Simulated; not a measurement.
Geometry relaxation, with input and output: SiN2H4F

System: SiN2H4F, multiplicity 2.
Method: wB97X-V/def2-SVP, UKS.

Figures and captions count atoms from 1; the log counts them from 0 in places.

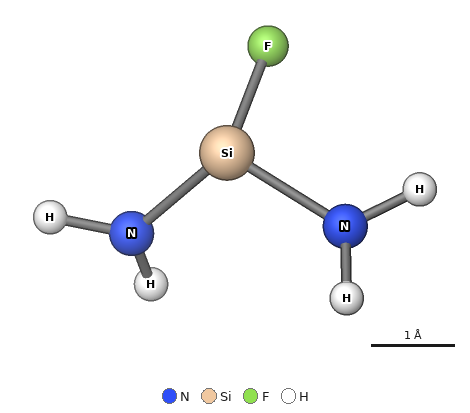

Fig. 1: The starting structure (ball-and-stick view, seen at a tilt). Bond lengths as drawn: F–Si 1.60 Å, H–N 1.00 to 1.01 Å and N–Si 1.68 to 1.69 Å.

Input file
```yaml
crystal:
  periodic: [false, false, false]
  atoms:
    - {symbol: "N", position_ang: [-0.415800, 1.495400, -0.024800]}
    - {symbol: Si, position_ang: [0.063400, -0.096400, -0.298300]}
    - {symbol: "N", position_ang: [-0.488700, -1.065100, 0.977800]}
    - {symbol: F, position_ang: [-0.553900, -0.827100, -1.586600]}
    - {symbol: H, position_ang: [-1.328300, 1.723100, 0.327300]}
    - {symbol: H, position_ang: [0.046600, 2.272000, -0.464100]}
    - {symbol: H, position_ang: [-0.741200, -2.027100, 0.831100]}
    - {symbol: H, position_ang: [-0.238900, -0.873700, 1.932500]}
basis:
  gaussian: {orbitals: def2-SVP}
magnetization: {spin_polarized: true, initial_magnetization: 1}
hamiltonian: {xc: {name: wB97X-V}}
relax: {}
```

Hardware: 1 thread of Arm Neoverse V2, 24 GiB of memory available, shared host.

Launched with:
```bash
dft run in.yaml --threads 1 --pin off --max-ram 3480MiB --events-out events.jsonl --progress --plain --runs-dir runs
```

Output
```
The last accepted step is kept in runs//last_step.txt (removed where the run ends without a failure and the disk answers)
Functional definition: wB97X-V
  name "wB97X-V"
  parameter omega = 0.3/bohr
  parameter cx = 0.167
  parameter cx1 = 0.603
  parameter cx2 = 1.194
  parameter css0 = 0.556
  parameter css1 = -0.257
  parameter cos0 = 1.219
  parameter cos1 = -1.850
  parameter b = 6.0
  parameter c = 0.01
  exchange = spin_sum(e_x_unif_sr(omega)*poly(b97_u_x, 1 - cx, cx1, cx2)) + cx*exact_x_sr(omega) + exact_x_lr(omega)
  correlation = spin_sum(e_c_pw_same_spin*poly(b97_u_same, css0, css1))
      + integral(e_c_pw_opposite_spin*poly(b97_u_opposite, cos0, cos1)) + vv10(b, c)
845 factors; integrals over basis functions are off by at most 3.6e-4 eV
261 factors; integrals over basis functions are off by at most 4.6e-7 eV
mean field evaluation 1: about -13624.5754 eV, gradient 4.1e1 eV
mean field evaluation 2: about -13626.1752 eV, gradient 3.7e1 eV
mean field evaluation 4: about -13631.1348 eV, gradient 9.1e-1 eV
mean field evaluation 8: about -13631.1475 eV, gradient 3.1e-2 eV
mean field evaluation 16: about -13631.1475 eV, gradient 4.1e-5 eV
mean field -13631.14746917 eV, -500.9354299684 hartree, gradient 4.1e-5 eV, S^2 0.751630; 0 other end points of the search recorded, 0 dependent functions left out
the calculation of the forces begins
reference -13631.14746853 eV, -500.9354299448 hartree; 21, 20 occupied and 59, 60 virtual orbitals, 845 factors
relax step   1: F+E_penalty+E_count = -13631.14746917 eV  Δ(F+E_penalty+E_count) = +0.000e0 eV  max|allowed force component| = 1.376e0 eV/Å  Δτ_max = 0.0000 Å  (28 SCF iters, accepted)
these checks for a lower state are left out or cut short: starts, cluster_reference, orbital_swaps, neighbouring_geometries, increment
845 factors; integrals over basis functions are off by at most 3.8e-4 eV
261 factors; integrals over basis functions are off by at most 4.6e-7 eV
mean field -13631.20115107 eV, -500.9374027418 hartree, gradient 2.8e-5 eV, S^2 0.751787; 0 other end points of the search recorded, 0 dependent functions left out
the calculation of the forces begins
reference -13631.20115038 eV, -500.9374027166 hartree; 21, 20 occupied and 59, 60 virtual orbitals, 845 factors
relax step   2: F+E_penalty+E_count = -13631.20115107 eV  Δ(F+E_penalty+E_count) = -5.368e-2 eV  max|allowed force component| = 6.637e-1 eV/Å  Δτ_max = 0.0242 Å  (31 SCF iters, accepted)
these checks for a lower state are left out or cut short: starts, cluster_reference, orbital_swaps, neighbouring_geometries, increment
845 factors; integrals over basis functions are off by at most 3.9e-4 eV
261 factors; integrals over basis functions are off by at most 4.6e-7 eV
mean field -13631.22062157 eV, -500.9381182696 hartree, gradient 3.6e-5 eV, S^2 0.751949; 0 other end points of the search recorded, 0 dependent functions left out
the calculation of the forces begins
reference -13631.22062085 eV, -500.9381182432 hartree; 21, 20 occupied and 59, 60 virtual orbitals, 845 factors
relax step   3: F+E_penalty+E_count = -13631.22062157 eV  Δ(F+E_penalty+E_count) = -1.947e-2 eV  max|allowed force component| = 7.353e-2 eV/Å  Δτ_max = 0.0311 Å  (30 SCF iters, accepted)
these checks for a lower state are left out or cut short: starts, cluster_reference, orbital_swaps, neighbouring_geometries, increment
845 factors; integrals over basis functions are off by at most 3.9e-4 eV
261 factors; integrals over basis functions are off by at most 4.6e-7 eV
mean field evaluation 32: about -13631.2218 eV, gradient 3.3e-5 eV
mean field -13631.22178450 eV, -500.9381610065 hartree, gradient 3.3e-5 eV, S^2 0.751957; 0 other end points of the search recorded, 0 dependent functions left out
the calculation of the forces begins
reference -13631.22178378 eV, -500.9381609800 hartree; 21, 20 occupied and 59, 60 virtual orbitals, 845 factors
relax step   4: F+E_penalty+E_count = -13631.22178450 eV  Δ(F+E_penalty+E_count) = -1.163e-3 eV  max|allowed force component| = 4.809e-2 eV/Å  Δτ_max = 0.0120 Å  (30 SCF iters, accepted)
these checks for a lower state are left out or cut short: starts, cluster_reference, orbital_swaps, neighbouring_geometries, increment
845 factors; integrals over basis functions are off by at most 4.0e-4 eV
261 factors; integrals over basis functions are off by at most 4.6e-7 eV
mean field -13631.22292608 eV, -500.9382029587 hartree, gradient 2.8e-5 eV, S^2 0.751966; 0 other end points of the search recorded, 0 dependent functions left out
the calculation of the forces begins
reference -13631.22292536 eV, -500.9382029322 hartree; 21, 20 occupied and 59, 60 virtual orbitals, 845 factors
relax step   5: F+E_penalty+E_count = -13631.22292608 eV  Δ(F+E_penalty+E_count) = -1.142e-3 eV  max|allowed force component| = 4.216e-2 eV/Å  Δτ_max = 0.0198 Å  (30 SCF iters, accepted)
these checks for a lower state are left out or cut short: starts, cluster_reference, orbital_swaps, neighbouring_geometries, increment
845 factors; integrals over basis functions are off by at most 4.0e-4 eV
261 factors; integrals over basis functions are off by at most 4.6e-7 eV
mean field -13631.22292822 eV, -500.9382030371 hartree, gradient 2.1e-5 eV, S^2 0.751945; 0 other end points of the search recorded, 0 dependent functions left out
the calculation of the forces begins
reference -13631.22292750 eV, -500.9382030108 hartree; 21, 20 occupied and 59, 60 virtual orbitals, 845 factors
relax step   6: F+E_penalty+E_count = -13631.22292822 eV  Δ(F+E_penalty+E_count) = -2.134e-6 eV  max|allowed force component| = 4.223e-2 eV/Å  Δτ_max = 0.0070 Å  (27 SCF iters, accepted)
these checks for a lower state are left out or cut short: starts, cluster_reference, orbital_swaps, neighbouring_geometries, increment
845 factors; integrals over basis functions are off by at most 4.0e-4 eV
261 factors; integrals over basis functions are off by at most 4.6e-7 eV
mean field -13631.22306737 eV, -500.9382081511 hartree, gradient 2.0e-5 eV, S^2 0.751957; 0 other end points of the search recorded, 0 dependent functions left out
the calculation of the forces begins
reference -13631.22306665 eV, -500.9382081246 hartree; 21, 20 occupied and 59, 60 virtual orbitals, 845 factors
relax step   7: F+E_penalty+E_count = -13631.22306737 eV  Δ(F+E_penalty+E_count) = -1.392e-4 eV  max|allowed force component| = 1.046e-2 eV/Å  Δτ_max = 0.0045 Å  (28 SCF iters, accepted)
these checks for a lower state are left out or cut short: starts, cluster_reference, orbital_swaps, neighbouring_geometries, increment
845 factors; integrals over basis functions are off by at most 4.0e-4 eV
261 factors; integrals over basis functions are off by at most 4.6e-7 eV
mean field -13631.22307751 eV, -500.9382085235 hartree, gradient 2.6e-5 eV, S^2 0.751958; 0 other end points of the search recorded, 0 dependent functions left out
the calculation of the forces begins
reference -13631.22307679 eV, -500.9382084970 hartree; 21, 20 occupied and 59, 60 virtual orbitals, 845 factors
relax step   8: F+E_penalty+E_count = -13631.22307751 eV  Δ(F+E_penalty+E_count) = -1.014e-5 eV  max|allowed force component| = 2.055e-2 eV/Å  Δτ_max = 0.0048 Å  (27 SCF iters, accepted)
these checks for a lower state are left out or cut short: starts, cluster_reference, orbital_swaps, neighbouring_geometries, increment
845 factors; integrals over basis functions are off by at most 4.0e-4 eV
261 factors; integrals over basis functions are off by at most 4.6e-7 eV
mean field -13631.22309578 eV, -500.9382091951 hartree, gradient 6.9e-5 eV, S^2 0.751958; 0 other end points of the search recorded, 0 dependent functions left out
the calculation of the forces begins
reference -13631.22309506 eV, -500.9382091686 hartree; 21, 20 occupied and 59, 60 virtual orbitals, 845 factors
relax step   9: F+E_penalty+E_count = -13631.22309578 eV  Δ(F+E_penalty+E_count) = -1.827e-5 eV  max|allowed force component| = 4.072e-3 eV/Å  Δτ_max = 0.0017 Å  (24 SCF iters, accepted)
845 factors; integrals over basis functions are off by at most 4.0e-4 eV
261 factors; integrals over basis functions are off by at most 4.6e-7 eV
mean field evaluation 64: about -13631.1834 eV, gradient 1.7e0 eV
```

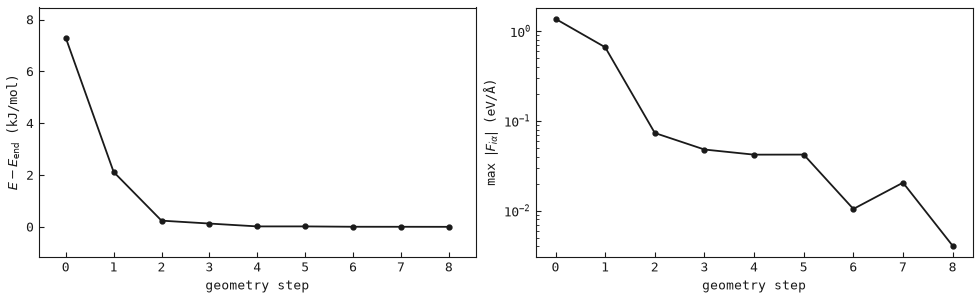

Fig. 2: Progress of the relaxation, step by step (the first geometry is step 0 here and step 1 in the log).

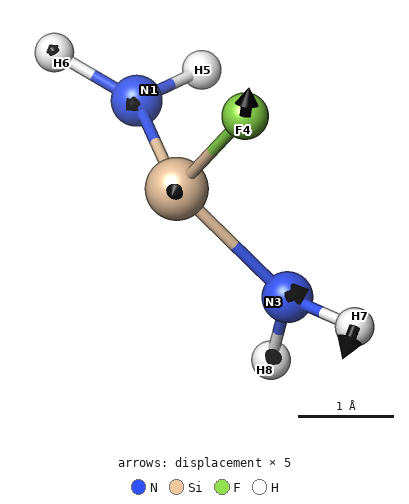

Fig. 3: The starting structure with the displacements as black arrows, magnified 5 times (ball-and-stick view, seen at an oblique angle). The two geometries are laid on each other by the best rigid fit. H7 moves most after the best rigid fit: 0.076 Å. By element the largest moves are H 0.076 Å, F 0.064 Å, N 0.054 Å, Si 0.035 Å. Among the contacts that change: Si2–F4 1.605 → 1.642 Å, Si2–N3 1.695 → 1.728 Å, N1–Si2 1.685 → 1.717 Å, N1–H5 1.004 → 1.017 Å. Among the angles that change: N1–Si2–N3 109.0° → 106.5°, Si2–N3–H8 121.7° → 119.5°. After 8 geometry steps the energy has fallen by 7.30 kJ/mol. The largest force component goes from 1.4 to 0.0041 eV/Å. (Atoms are counted from 1 in the order of the input.)

```
mean field -13631.22309578 eV, -500.9382091951 hartree, gradient 6.9e-5 eV, S^2 0.751958; 1 other end points of the search recorded, 0 dependent functions left out
the calculation of the forces begins
reference -13631.22309506 eV, -500.9382091686 hartree; 21, 20 occupied and 59, 60 virtual orbitals, 845 factors
Total energy: -13631.22309506 eV, -500.9382091686 hartree
Atom 0 at    -0.390079     1.502781    -0.007324 Å, force     0.002867     0.001020     0.002150 eV/Å
Atom 1 at     0.088716    -0.118044    -0.309900 Å, force    -0.001608    -0.003710     0.000191 eV/Å
Atom 2 at    -0.541523    -1.065873     0.989938 Å, force     0.001717    -0.002545    -0.002554 eV/Å
Atom 3 at    -0.585368    -0.808209    -1.639020 Å, force     0.000557     0.000058     0.000168 eV/Å
Atom 4 at    -1.326326     1.714563     0.328871 Å, force    -0.003650     0.000071     0.000938 eV/Å
Atom 5 at     0.044857     2.291807    -0.471708 Å, force     0.000656     0.000529    -0.001089 eV/Å
Atom 6 at    -0.680846    -2.064040     0.860005 Å, force     0.000236     0.004072     0.001621 eV/Å
Atom 7 at    -0.266232    -0.851886     1.944038 Å, force    -0.000775     0.000505    -0.001426 eV/Å
Dipole moment:     0.023782     0.159794     0.400290 e Å
```

Trajectory as extended XYZ (Å, eV, eV/Å), 9 frames, from step=1 to step=9
```
8
Properties=species:S:1:pos:R:3:forces:R:3 step=1 energy=-13631.14747
N    -0.4158    1.4954   -0.0248   -0.0109   0.4087   0.1031
Si    0.0634   -0.0964   -0.2983    1.3756   0.0232   0.1962
N    -0.4887   -1.0651    0.9778   -0.3932  -0.0639   0.3865
F    -0.5539   -0.8271   -1.5866   -0.6016  -0.5253  -1.0993
H    -1.3283    1.7231    0.3273   -0.5458   0.1891   0.2191
H     0.0466    2.2720   -0.4641    0.1505   0.3425  -0.1577
H    -0.7412   -2.0271    0.8311   -0.0721  -0.4418  -0.0654
H    -0.2389   -0.8737    1.9325    0.0975   0.0674   0.4175
8
Properties=species:S:1:pos:R:3:forces:R:3 step=2 energy=-13631.20115
N    -0.4120    1.4982   -0.0271   -0.0720   0.3404   0.0583
Si    0.0844   -0.1038   -0.3080    0.6637   0.0311   0.1780
N    -0.4940   -1.0657    0.9810   -0.2306  -0.1152   0.3003
F    -0.5617   -0.8303   -1.6045   -0.3221  -0.2812  -0.6215
H    -1.3308    1.7225    0.3397   -0.0947   0.0340   0.0353
H     0.0443    2.2866   -0.4670    0.0038   0.0891  -0.0262
H    -0.7384   -2.0381    0.8376    0.0208  -0.1071  -0.0145
H    -0.2486   -0.8682    1.9432    0.0310   0.0090   0.0902
8
Properties=species:S:1:pos:R:3:forces:R:3 step=3 energy=-13631.22062
N    -0.4054    1.5049   -0.0264    0.0452   0.0123   0.0009
Si    0.0956   -0.1116   -0.3127   -0.0079  -0.0087   0.0310
N    -0.5112   -1.0683    0.9885   -0.0735  -0.0262   0.0066
F    -0.5737   -0.8288   -1.6294   -0.0056   0.0054  -0.0263
H    -1.3258    1.7261    0.3445   -0.0068  -0.0223  -0.0048
H     0.0417    2.2989   -0.4703   -0.0144  -0.0044  -0.0004
H    -0.7145   -2.0543    0.8493    0.0369   0.0299  -0.0045
H    -0.2636   -0.8657    1.9515    0.0262   0.0139  -0.0025
8
Properties=species:S:1:pos:R:3:forces:R:3 step=4 energy=-13631.22178
N    -0.4016    1.5049   -0.0229    0.0250   0.0072   0.0083
Si    0.0936   -0.1135   -0.3110   -0.0324  -0.0142  -0.0203
N    -0.5213   -1.0672    0.9898   -0.0481  -0.0161   0.0087
F    -0.5768   -0.8241   -1.6331    0.0193   0.0249   0.0295
H    -1.3252    1.7248    0.3419    0.0086  -0.0216  -0.0104
H     0.0426    2.2977   -0.4720   -0.0123  -0.0098   0.0013
H    -0.7031   -2.0574    0.8512    0.0219   0.0168  -0.0027
H    -0.2649   -0.8641    1.9510    0.0180   0.0128  -0.0144
8
Properties=species:S:1:pos:R:3:forces:R:3 step=5 energy=-13631.22293
N    -0.3932    1.5036   -0.0134    0.0055   0.0103   0.0075
Si    0.0907   -0.1169   -0.3086   -0.0356  -0.0077  -0.0222
N    -0.5409   -1.0642    0.9912   -0.0013  -0.0422  -0.0028
F    -0.5816   -0.8133   -1.6369    0.0202   0.0147   0.0283
H    -1.3245    1.7180    0.3352    0.0084  -0.0111  -0.0064
H     0.0427    2.2939   -0.4747   -0.0023  -0.0057   0.0006
H    -0.6853   -2.0616    0.8551    0.0032   0.0339   0.0074
H    -0.2647   -0.8585    1.9470    0.0019   0.0078  -0.0125
8
Properties=species:S:1:pos:R:3:forces:R:3 step=6 energy=-13631.22293
N    -0.3922    1.5034   -0.0114   -0.0152  -0.0091   0.0030
Si    0.0855   -0.1186   -0.3111    0.0422   0.0233   0.0296
N    -0.5435   -1.0655    0.9903   -0.0028   0.0190  -0.0173
F    -0.5807   -0.8136   -1.6406   -0.0239  -0.0036  -0.0117
H    -1.3238    1.7180    0.3365    0.0086  -0.0024  -0.0066
H     0.0445    2.2939   -0.4722   -0.0042  -0.0142   0.0014
H    -0.6802   -2.0635    0.8595   -0.0066  -0.0203  -0.0006
H    -0.2665   -0.8529    1.9441    0.0018   0.0073   0.0022
8
Properties=species:S:1:pos:R:3:forces:R:3 step=7 energy=-13631.22307
N    -0.3907    1.5022   -0.0093    0.0026   0.0060   0.0016
Si    0.0893   -0.1183   -0.3104   -0.0009   0.0030   0.0105
N    -0.5433   -1.0644    0.9897    0.0062   0.0032  -0.0045
F    -0.5824   -0.8106   -1.6392   -0.0037  -0.0027  -0.0091
H    -1.3242    1.7139    0.3346   -0.0012  -0.0021  -0.0018
H     0.0428    2.2923   -0.4730    0.0005  -0.0003  -0.0010
H    -0.6824   -2.0622    0.8590   -0.0030  -0.0087   0.0021
H    -0.2660   -0.8517    1.9435   -0.0005   0.0016   0.0022
8
Properties=species:S:1:pos:R:3:forces:R:3 step=8 energy=-13631.22308
N    -0.3909    1.5028   -0.0086    0.0205   0.0001  -0.0050
Si    0.0888   -0.1181   -0.3100   -0.0006   0.0063   0.0125
N    -0.5420   -1.0654    0.9900    0.0043   0.0019  -0.0020
F    -0.5844   -0.8095   -1.6384   -0.0038  -0.0042  -0.0103
H    -1.3257    1.7151    0.3302   -0.0176   0.0009   0.0057
H     0.0445    2.2924   -0.4717   -0.0003  -0.0032  -0.0002
H    -0.6814   -2.0633    0.8592   -0.0019  -0.0042   0.0011
H    -0.2657   -0.8529    1.9442   -0.0005   0.0024  -0.0019
8
Properties=species:S:1:pos:R:3:forces:R:3 step=9 energy=-13631.22310
N    -0.3901    1.5028   -0.0073    0.0029   0.0010   0.0022
Si    0.0887   -0.1180   -0.3099   -0.0016  -0.0037   0.0002
N    -0.5415   -1.0659    0.9899    0.0017  -0.0025  -0.0026
F    -0.5854   -0.8082   -1.6390    0.0006   0.0001   0.0002
H    -1.3263    1.7146    0.3289   -0.0037   0.0001   0.0009
H     0.0449    2.2918   -0.4717    0.0007   0.0005  -0.0011
H    -0.6808   -2.0640    0.8600    0.0002   0.0041   0.0016
H    -0.2662   -0.8519    1.9440   -0.0008   0.0005  -0.0014
```

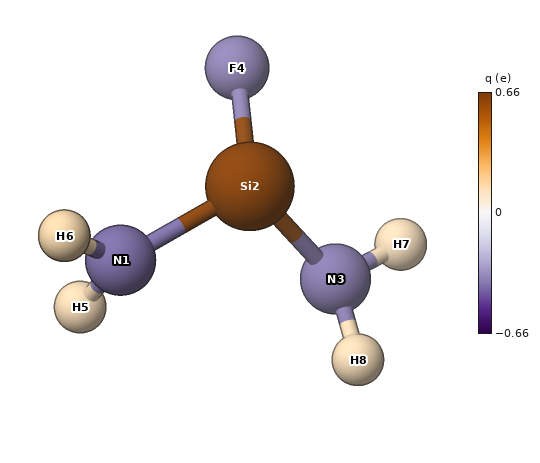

Fig. 4: Mulliken charges, as the colour of each atom (ball-and-stick view, seen at a tilt; atoms are numbered from 1 in the order of the input). By element: N −0.40 to −0.39, Si +0.62, F −0.37 and H +0.13 e.

Summary

- outcome: converged
- total energy: −500.938209 hartree
- basis functions: 80
- largest force: 0.004 eV/Å
- ⟨S²⟩: 0.752
- SCF solution under orbital rotations: stable
- dipole moment: 2.07 D
- wall time: 2 min
- peak memory: 0.32 GiB
